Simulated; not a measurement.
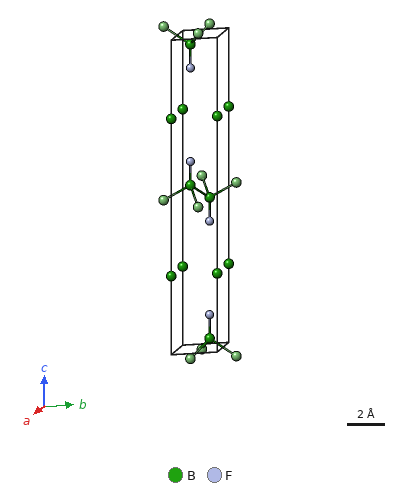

Fig. 1: The input geometry (ball-and-stick view of the cell of the calculation, seen slightly off an axis; neighbours outside the cell are drawn fainter).

# Geometry relaxation of B₃F₂ (part 1 of 4)

B₃F₂ (10 atoms in the cell), computed with DFT PBE, scalar-relativistic, plane waves, PAW, spin-polarised.

The structure was made by a generator, so it may or may not be a known phase.

Log
```
Engine: dft, x86_64-unknown-linux-gnu
Pseudopotentials: kind: paw
Pseudopotential: B, paw, valence charge 3, recommended cutoff 420 eV (normal), B.paw
Pseudopotential: F, paw, valence charge 7, recommended cutoff 420 eV (normal), F.paw
Functional definition: PBE
  parameter kappa = 0.804
  parameter beta = 0.06672455060314922
  exchange = pbe_x(kappa = kappa, mu = beta*pi^2/3)
  correlation = pbe_c(beta = beta)
Crystal: 10 atoms, lattice volume = 108.574 Å³
Basis set: ecut = 420 eV, 2165 PW (Γ), exchange–correlation on 36×36×240 points (8 copies of the dense FFT grid, shifted against one another)
Bands: 34, of which v1, the nominal top of the filled ones, is band 23 counted from 1 (22 counted from 0)
Symmetry: 24 space group operations
Space group: P63/mmc (ITA 194), of the structure as read, at distance tolerance 4.8e-5 Å
Magnetic group: BNS 194.263 (UNI 1493), of the structure as read, at distance tolerance 4.8e-5 Å
k-points: 74 of 648
Non-local potential: B, projectors of the file, l = 0: 2, l = 1: 2, l = 2: 1
Non-local potential: F, projectors of the file, l = 0: 2, l = 1: 2, l = 2: 1
PAW form: soft (Blöchl's): semilocal exchange-correlation on the pseudo side does not see the compensation charge
PAW one-centre angular grid: B, 110 points (default); XC on 64 Gauss nodes
PAW one-centre angular grid: F, 110 points (default); XC on 64 Gauss nodes
Starting moments: Σ|m| = 0.92 μB on 2 of 10 sites
Initial wavefunctions: pseudopotential atomic-orbital guess
Functional: x = pbe(κ = 0.804, μ = 0.2195149727645171), c = pbe(β = 0.06672455060314922)
SCF iter   1: F=—  HF=-4173.610089 eV  |F-HF|=—  |Δ(HF+E_count)|=         —  Δρ=9.36e-2 (↑9.36e-2 ↓9.35e-2)  dr2=7.86e1  dr2_m=4.32e-2  M=0.249 μB ∫|m|=0.254 μB  β_m=0.30  ethr=3.10e-3  ⟨swp⟩=6.0  Hψ=22187  notcnv=0  defer=47
preconditioner: auto → Kerker (q_TF=auto, 2.364 Å⁻¹)  [metal: Δε(μ)=0.024 eV  Ē_g=12.315 eV  σ=0.100 eV  W_gap=0.13  n_scr=12 (ndim 8)  ℏωp=24.2 eV  f_vac=0.000  D(μ)=3.46/eV (n_scr^D=12)]
spin=Collinear: Kerker preconditioning applied to the charge; magnetization (m = ρ↑ − ρ↓) channel mixes plain (no charge-response kernel on spin).
SCF iter   2: F=—  HF=-4165.041413 eV  |F-HF|=—  |Δ(HF+E_count)|=    8.57e0  Δρ=3.62e-2 (↑3.62e-2 ↓3.51e-2)  dr2=2.16e1  dr2_m=1.80e-2  M=0.278 μB ∫|m|=0.285 μB  β_m=0.30  ethr=3.10e-3  ⟨swp⟩=2.9  Hψ=11320  notcnv=0  defer=514
preconditioner: auto → none  [insulator: Δε(μ)=0.097 eV  Ē_g=10.000 eV  σ=0.100 eV  W_gap=0.50  n_scr=12 (ndim 8)  ℏωp=22.0 eV  f_vac=0.000  D(μ)=1.36/eV (n_scr^D=8)  ε∞_Penn≈5.8]
SCF iter   3: F=—  HF=-4167.474700 eV  |F-HF|=—  |Δ(HF+E_count)|=    2.43e0  Δρ=4.07e-2 (↑3.90e-2 ↓4.07e-2)  dr2=7.87e1  dr2_m=2.98e-3  M=0.440 μB ∫|m|=0.444 μB  β_m=0.30  ethr=3.10e-3  ⟨swp⟩=3.0  Hψ=10718  notcnv=0  defer=647
SCF iter   4: F=—  HF=-4161.829325 eV  |F-HF|=—  |Δ(HF+E_count)|=    5.65e0  Δρ=1.99e-2 (↑1.99e-2 ↓1.88e-2)  dr2=5.25e0  dr2_m=1.32e-2  M=0.140 μB ∫|m|=0.141 μB  β_m=0.30  ethr=3.10e-3  ⟨swp⟩=2.9  Hψ=9986  notcnv=0  defer=724
SCF iter   5: F=—  HF=-4161.011389 eV  |F-HF|=—  |Δ(HF+E_count)|=   8.18e-1  Δρ=5.25e-3 (↑5.25e-3 ↓4.18e-3)  dr2=1.25e-1  dr2_m=6.23e-3  M=0.159 μB ∫|m|=0.160 μB  β_m=0.30  ethr=3.10e-3  ⟨swp⟩=2.2  Hψ=9719  notcnv=0  defer=756
SCF iter   6: F=—  HF=-4160.991861 eV  |F-HF|=—  |Δ(HF+E_count)|=   1.95e-2  Δρ=3.06e-3 (↑3.06e-3 ↓2.49e-3)  dr2=1.12e-2  dr2_m=3.81e-3  M=0.140 μB ∫|m|=0.140 μB  β_m=0.30  ethr=2.72e-4  ⟨swp⟩=1.7  Hψ=7049  notcnv=0  defer=740
SCF iter   7: F=—  HF=-4160.999729 eV  |F-HF|=—  |Δ(HF+E_count)|=   7.87e-3  Δρ=2.15e-3 (↑2.15e-3 ↓1.57e-3)  dr2=1.75e-2  dr2_m=2.73e-3  M=0.112 μB ∫|m|=0.112 μB  β_m=0.30  ethr=2.44e-5  ⟨swp⟩=2.0  Hψ=6957  notcnv=0  defer=740
SCF iter   8: F=—  HF=-4161.000564 eV  |F-HF|=—  |Δ(HF+E_count)|=   8.36e-4  Δρ=1.31e-3 (↑1.17e-3 ↓1.31e-3)  dr2=2.04e-3  dr2_m=1.45e-3  M=0.105 μB ∫|m|=0.105 μB  β_m=0.30  ethr=2.44e-5  ⟨swp⟩=2.5  Hψ=6493  notcnv=0  defer=740
Mixer restart at iter 8: flushing history
spin-set hold released at iteration 8 (site moments contracting): the magnetisation degrees of freedom join the quasi-Newton model from the next iteration; the mixer history was flushed
SCF iter   9: F=—  HF=-4161.002366 eV  |F-HF|=—  |Δ(HF+E_count)|=   1.80e-3  Δρ=1.41e-3 (↑1.41e-3 ↓8.29e-4)  dr2=9.46e-3  dr2_m=1.13e-3  M=0.085 μB ∫|m|=0.085 μB  β_m=0.16  ethr=4.43e-6  ⟨swp⟩=2.0  Hψ=6679  notcnv=0  defer=740  recentre
SCF iter  10: F=—  HF=-4161.001489 eV  |F-HF|=—  |Δ(HF+E_count)|=   8.77e-4  Δρ=1.10e-3 (↑9.84e-4 ↓1.10e-3)  dr2=1.21e-3  dr2_m=1.03e-3  M=0.094 μB ∫|m|=0.094 μB  β_m=0.03  ethr=4.43e-6  ⟨swp⟩=2.1  Hψ=6826  notcnv=0  defer=752
SCF iter  11: F=—  HF=-4161.001787 eV  |F-HF|=—  |Δ(HF+E_count)|=   2.98e-4  Δρ=9.79e-4 (↑9.79e-4 ↓9.43e-4)  dr2=8.69e-5  dr2_m=8.96e-4  M=0.087 μB ∫|m|=0.088 μB  β_m=0.06  ethr=2.63e-6  ⟨swp⟩=1.0  Hψ=5220  notcnv=0  defer=772
SCF iter  12: F=—  HF=-4161.002781 eV  |F-HF|=—  |Δ(HF+E_count)|=   9.94e-4  Δρ=7.29e-4 (↑7.29e-4 ↓6.84e-4)  dr2=3.67e-5  dr2_m=4.86e-4  M=0.072 μB ∫|m|=0.072 μB  β_m=0.29  ethr=1.89e-7  ⟨swp⟩=2.4  Hψ=6333  notcnv=0  defer=772
SCF iter  13: F=—  HF=-4161.004088 eV  |F-HF|=—  |Δ(HF+E_count)|=   1.31e-3  Δρ=1.98e-4 (↑1.98e-4 ↓1.64e-4)  dr2=1.93e-5  dr2_m=3.02e-5  M=0.028 μB ∫|m|=0.030 μB  β_m=0.57  ethr=7.97e-8  ⟨swp⟩=3.0  Hψ=7932  notcnv=0  defer=772
SCF iter  14: F=—  HF=-4161.004452 eV  |F-HF|=—  |Δ(HF+E_count)|=   3.64e-4  Δρ=1.24e-4 (↑1.24e-4 ↓1.14e-4)  dr2=2.29e-6  dr2_m=1.34e-5  M=0.019 μB ∫|m|=0.020 μB  β_m=0.78  ethr=4.19e-8  ⟨swp⟩=2.1  Hψ=7127  notcnv=0  defer=772
SCF iter  15: F=—  HF=-4161.004559 eV  |F-HF|=—  |Δ(HF+E_count)|=   1.07e-4  Δρ=3.52e-5 (↑2.66e-5 ↓3.52e-5)  dr2=6.67e-7  dr2_m=9.06e-7  M=0.004 μB ∫|m|=0.004 μB  β_m=0.85  ethr=4.98e-9  ⟨swp⟩=3.0  Hψ=8798  notcnv=0  defer=772
SCF iter  16: F=—  HF=-4161.004565 eV  |F-HF|=—  |Δ(HF+E_count)|=   6.15e-6  Δρ=8.03e-6 (↑5.67e-6 ↓8.03e-6)  dr2=9.74e-8  dr2_m=2.47e-8  M=0.001 μB ∫|m|=0.001 μB  β_m=0.92  ethr=2.17e-10  ⟨swp⟩=14.7  Hψ=42649  notcnv=0
SCF iter  17: F=—  HF=-4161.004565 eV  |F-HF|=—  |Δ(HF+E_count)|=   1.67e-7  Δρ=1.48e-6 (↑1.48e-6 ↓1.47e-6)  dr2=1.00e-8  dr2_m=5.56e-11  M=0.000 μB ∫|m|=0.000 μB  β_m=0.79  ethr=2.12e-10  ⟨swp⟩=9.6  Hψ=30567  notcnv=0
SCF iter  18: F=-4161.004565 eV  HF=-4161.004565 eV  |F-HF|=6.52e-10  |Δ(HF+E_count)|=   2.22e-9  Δρ=4.88e-7 (↑4.16e-7 ↓4.88e-7)  dr2=8.44e-10  dr2_m=3.09e-11  M=0.000 μB ∫|m|=0.000 μB  ethr=2.18e-11  ⟨swp⟩=6.9  Hψ=23073  notcnv=0
WARN: the starting moments were not kept: the SCF closed with an absolute magnetisation of 2.9e-5 μB, where they sum to 0.92 μB in size (2 sites). That is at most 0.1 of that sum. Measured as dr2_m measures the in/out step, that magnetisation stands 9.8e-11 eV from none, at or under the dr2_threshold of 1.0e-7 eV: it is no larger than a step whose dr2_m would equal this threshold. The system may hold no moment; this SCF shows only that its start led to no more than that. To try another start: raise the starting moments (crystal.atoms[].spin, magnetization.per_species, magnetization.initial_magnetization, or on a non-collinear deck that types none of these the spinor_matrix: blocks that start its atoms; where the total moment is fixed, keep their sum and leave initial_magnetization as it is; typed ones take the place of any that the run laid by itself, positive ones on a crystal's lanthanoids without a Hubbard term where scf.initial_density.shell_occupations: [] is typed) or, if the notice of its spin-set hold's release reads "site moments contracting" or "site moments show no strong build", lengthen the hold (scf.mixing.spin_hold: { on: { confirm: 4 } }). Each may lead to a state that holds a moment. A second SCF, from the converged charge density, with the starting moments and any scf.initial_density.shell_occupations laid on it anew, would have followed, and was not run: the deck does not ask for one (magnetization.retry_lost_moments is false, the default). To let it run, set magnetization.retry_lost_moments: true and run the deck again, where that key's refused combinations let it; where memory then withholds it, that run's warning says so.
SCF 1 converged in 18 iterations: F = -4161.004565 eV  dr2 = 8.44e-10
  greatest PAW one-centre occupation: 0.933 electrons in one spin orbital (limit 2), on the F atom at site 9 (counted from 0), in its partial waves of l = 0
relax step   1: F+E_penalty+E_count = -4161.00456530 eV  Δ(F+E_penalty+E_count) = +0.000e0 eV  max|allowed force component| = 4.804e-1 eV/Å  Δτ_max = 0.0000 Å  P = -1.430 GPa  Ω = 108.574 Å³  (18 SCF iters, dr2 threshold 1.00e-7 eV, accepted)
Crystal: 10 atoms, lattice volume = 110.407 Å³
Basis set: ecut = 420 eV, 2217 PW (Γ), exchange–correlation on 36×36×240 points (8 copies of the dense FFT grid, shifted against one another)
Initial density: handed on by an earlier stage of this run
Starting moments: Σ|m| = 0.92 μB on 2 of 10 sites; this step starts from the density that it was given
Initial wavefunctions: those handed on with the density
SCF iter   1: F=—  HF=-4161.418533 eV  |F-HF|=—  |Δ(HF+E_count)|=         —  Δρ=1.29e-2 (↑1.29e-2 ↓1.29e-2)  dr2=4.76e0  dr2_m=6.34e-5  M=-0.009 μB ∫|m|=0.015 μB  β_m=0.30  ethr=3.10e-3  ⟨swp⟩=8.3  Hψ=20831  notcnv=0  defer=38
preconditioner: auto → Kerker (q_TF=auto, 2.358 Å⁻¹)  [metal: Δε(μ)=0.018 eV  Ē_g=10.774 eV  σ=0.100 eV  W_gap=0.10  n_scr=14 (ndim 8)  ℏωp=21.8 eV  f_vac=0.032  D(μ)=2.18/eV (n_scr^D=10)]
spin=Collinear: Kerker preconditioning applied to the charge; magnetization (m = ρ↑ − ρ↓) channel mixes plain (no charge-response kernel on spin).
SCF iter   2: F=—  HF=-4161.230668 eV  |F-HF|=—  |Δ(HF+E_count)|=   1.88e-1  Δρ=8.19e-3 (↑8.18e-3 ↓8.19e-3)  dr2=1.58e0  dr2_m=3.65e-5  M=-0.013 μB ∫|m|=0.017 μB  β_m=0.48  ethr=3.10e-3  ⟨swp⟩=1.0  Hψ=6216  notcnv=0  defer=49
SCF iter   3: F=—  HF=-4161.137899 eV  |F-HF|=—  |Δ(HF+E_count)|=   9.28e-2  Δρ=2.53e-3 (↑2.52e-3 ↓2.53e-3)  dr2=5.34e-2  dr2_m=9.50e-6  M=-0.009 μB ∫|m|=0.010 μB  β_m=0.73  ethr=3.10e-3  ⟨swp⟩=1.0  Hψ=4288  notcnv=0  defer=49
SCF iter   4: F=—  HF=-4161.130620 eV  |F-HF|=—  |Δ(HF+E_count)|=   7.28e-3  Δρ=1.21e-3 (↑1.20e-3 ↓1.21e-3)  dr2=1.27e-2  dr2_m=1.31e-6  M=-0.002 μB ∫|m|=0.002 μB  β_m=0.70  ethr=1.16e-4  ⟨swp⟩=1.9  Hψ=8185  notcnv=0  defer=479
SCF iter   5: F=—  HF=-4161.129495 eV  |F-HF|=—  |Δ(HF+E_count)|=   1.12e-3  Δρ=6.15e-4 (↑6.13e-4 ↓6.15e-4)  dr2=2.82e-3  dr2_m=1.96e-7  M=-0.000 μB ∫|m|=0.001 μB  β_m=0.73  ethr=2.75e-5  ⟨swp⟩=2.3  Hψ=6673  notcnv=0  defer=479
SCF iter   6: F=—  HF=-4161.129426 eV  |F-HF|=—  |Δ(HF+E_count)|=   6.96e-5  Δρ=3.00e-4 (↑2.99e-4 ↓3.00e-4)  dr2=4.63e-4  dr2_m=4.77e-8  M=0.000 μB ∫|m|=0.000 μB  β_m=0.81  ethr=6.14e-6  ⟨swp⟩=2.1  Hψ=7112  notcnv=0  defer=479
SCF iter   7: F=—  HF=-4161.129391 eV  |F-HF|=—  |Δ(HF+E_count)|=   3.51e-5  Δρ=6.04e-5 (↑5.71e-5 ↓6.04e-5)  dr2=1.85e-5  dr2_m=4.10e-8  M=0.000 μB ∫|m|=0.000 μB  β_m=0.90  ethr=1.01e-6  ⟨swp⟩=2.6  Hψ=7026  notcnv=0  defer=479
iter 8 did not close the SCF: its close was put off for a magnetic moment that had not settled (scf_convergence_deferred on its scf_iter line)
SCF iter   8: F=-4161.129410 eV  HF=-4161.129410 eV  |F-HF|=2.75e-7  |Δ(HF+E_count)|=   1.93e-5  Δρ=1.21e-5 (↑1.18e-5 ↓1.21e-5)  dr2=9.42e-7  dr2_m=3.04e-9  M=0.000 μB ∫|m|=0.000 μB  β_m=0.95  ethr=2.17e-9  ⟨swp⟩=14.2  Hψ=40220  notcnv=0
SCF iter   9: F=-4161.129410 eV  HF=-4161.129410 eV  |F-HF|=6.34e-8  |Δ(HF+E_count)|=   6.07e-7  Δρ=4.03e-6 (↑4.03e-6 ↓3.92e-6)  dr2=1.25e-7  dr2_m=6.17e-11  M=0.000 μB ∫|m|=0.000 μB  ethr=2.05e-9  ⟨swp⟩=7.7  Hψ=31382  notcnv=0
the starting moments were not kept: the SCF closed with an absolute magnetisation of 1.0e-5 μB, where they sum to 0.92 μB in size (2 sites). That is at most 0.1 of that sum. Measured as dr2_m measures the in/out step, that magnetisation stands 1.4e-11 eV from none, at or under the dr2_threshold of 1.0e-6 eV: it is no larger than a step whose dr2_m would equal this threshold.
SCF 2 converged in 9 iterations: F = -4161.129410 eV  dr2 = 1.25e-7
  greatest PAW one-centre occupation: 0.934 electrons in one spin orbital (limit 2), on the F atom at site 9 (counted from 0), in its partial waves of l = 0
relax step   2: F+E_penalty+E_count = -4161.12941040 eV  Δ(F+E_penalty+E_count) = -1.248e-1 eV  max|allowed force component| = 2.392e-1 eV/Å  Δτ_max = 0.0771 Å  P = -0.909 GPa  Ω = 110.407 Å³  energy of the carried Pulay correction = -5.897e-3 eV  (9 SCF iters, dr2 threshold 1.00e-6 eV, accepted)
[... from here on the SCF iterations and repeated set-up lines of each step are left out, up to the last step ...]
SCF 3 converged in 13 iterations: F = -4161.158406 eV  dr2 = 4.05e-10
relax step   3: F+E_penalty+E_count = -4161.15840557 eV  Δ(F+E_penalty+E_count) = -2.900e-2 eV  max|allowed force component| = 3.493e-1 eV/Å  Δτ_max = 0.0687 Å  P = +1.015 GPa  Ω = 110.983 Å³  energy of the carried Pulay correction = -7.728e-3 eV  (13 SCF iters, dr2 threshold 1.00e-6 eV, accepted)
SCF 4 converged in 11 iterations: F = -4161.160098 eV  dr2 = 6.46e-10
relax step   4: F+E_penalty+E_count = -4161.16009754 eV  Δ(F+E_penalty+E_count) = -1.692e-3 eV  max|allowed force component| = 2.173e-1 eV/Å  Δτ_max = 0.0042 Å  P = -0.609 GPa  Ω = 111.425 Å³  energy of the carried Pulay correction = -9.130e-3 eV  (11 SCF iters, dr2 threshold 1.00e-6 eV, accepted)
SCF 5 converged in 10 iterations: F = -4161.163390 eV  dr2 = 2.04e-10
relax step   5: F+E_penalty+E_count = -4161.16338960 eV  Δ(F+E_penalty+E_count) = -3.292e-3 eV  max|allowed force component| = 1.238e-2 eV/Å  Δτ_max = 0.0016 Å  P = +0.010 GPa  Ω = 111.239 Å³  energy of the carried Pulay correction = -8.542e-3 eV  (10 SCF iters, dr2 threshold 1.00e-6 eV, accepted)
SCF 6 converged in 7 iterations: F = -4161.163244 eV  dr2 = 1.43e-9
relax step   6: F+E_penalty+E_count = -4161.16324386 eV  Δ(F+E_penalty+E_count) = +1.457e-4 eV  max|allowed force component| = 4.968e-3 eV/Å  Δτ_max = 0.0004 Å  P = -0.011 GPa  Ω = 111.287 Å³  energy of the carried Pulay correction = -8.692e-3 eV  (7 SCF iters, dr2 threshold 9.58e-9 eV, accepted)
SCF 7 converged in 7 iterations: F = -4161.194115 eV  dr2 = 1.48e-11
relax step   7: F+E_penalty+E_count = -4161.19411514 eV  Δ(F+E_penalty+E_count) = -3.087e-2 eV  max|allowed force component| = 1.954e-2 eV/Å  Δτ_max = 0.0000 Å  P = +0.405 GPa  Ω = 111.287 Å³  stress off target by 1.10e0 GPa  SCF on the basis re-selected at this cell (its energy is not comparable with the rows above)  (7 SCF iters)
SCF 8 converged in 12 iterations: F = -4161.207236 eV  dr2 = 2.45e-8
relax step   8: F+E_penalty+E_count = -4161.20723596 eV  Δ(F+E_penalty+E_count) = -1.312e-2 eV  max|allowed force component| = 5.055e-3 eV/Å  Δτ_max = 0.0457 Å  P = +0.407 GPa  Ω = 113.689 Å³  energy of the carried Pulay correction = -5.972e-3 eV  (12 SCF iters, dr2 threshold 1.00e-6 eV, accepted)
SCF 9 converged in 11 iterations: F = -4161.200700 eV  dr2 = 1.59e-9
```

The PBE cell relaxation behind this (10 atoms in its input) took 16 min on one thread of Intel Xeon Platinum 8488C (Sapphire Rapids), with a peak memory of 0.77 GiB. The command was `dft run input.yaml --threads 1 --pin off --max-ram 2560MiB --backend cpu --events-out ev --progress --plain --runs-dir out`. The host was shared, and the program was a development build.
